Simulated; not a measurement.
# Reading g(r): amorphous 88HfO₂–12BaO (mol %)

Amorphous 88HfO₂–12BaO (mol %) at 8.63 g/cm³. 216 atoms were held at 4500 K as a melt, then quenched to 300 K at 20 K/ps, with the pair potential of Pedone and co-workers (2006); then Hf took the place of Zr. After that cell and atoms were relaxed with PBE, which took the density from 8.27 to 8.63 g/cm³. g(r) compares the number of pairs at each distance with that of a uniform spread of atoms, here smoothed by 0.05 Å.

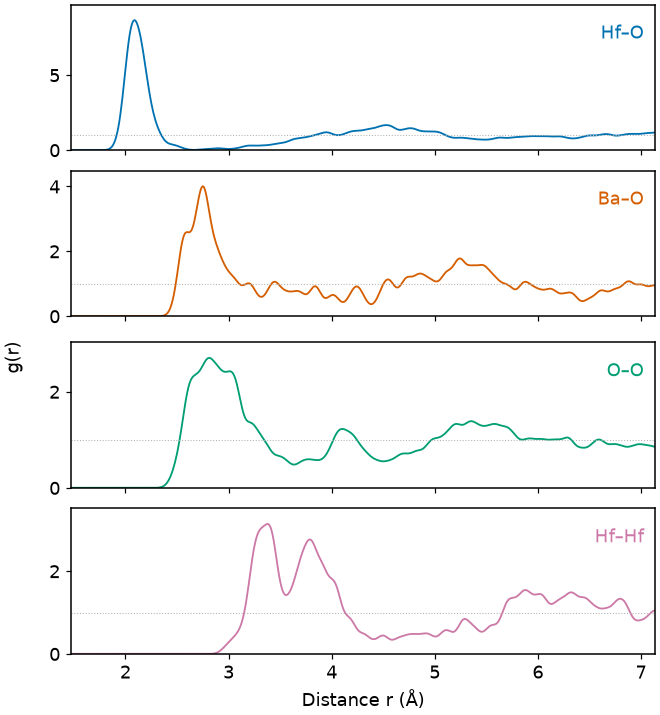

**Whose first peak comes first?** Hf–O, at 2.09 Å.

**How many O neighbours has a Hf atom, and does the number depend on a cutoff?** g(r) of Hf–O peaks at 2.1 Å. Counted to 2.7 Å, a Hf atom has 6.2 O neighbours on average.

Values given without a source come from calculations.

The run (cell relaxation, PBE, Ba3Hf22O47, 216 atoms, k-mesh 1×1×1, cutoff 420 eV) took 35 min on 16 threads of Arm Neoverse V2, shared host.
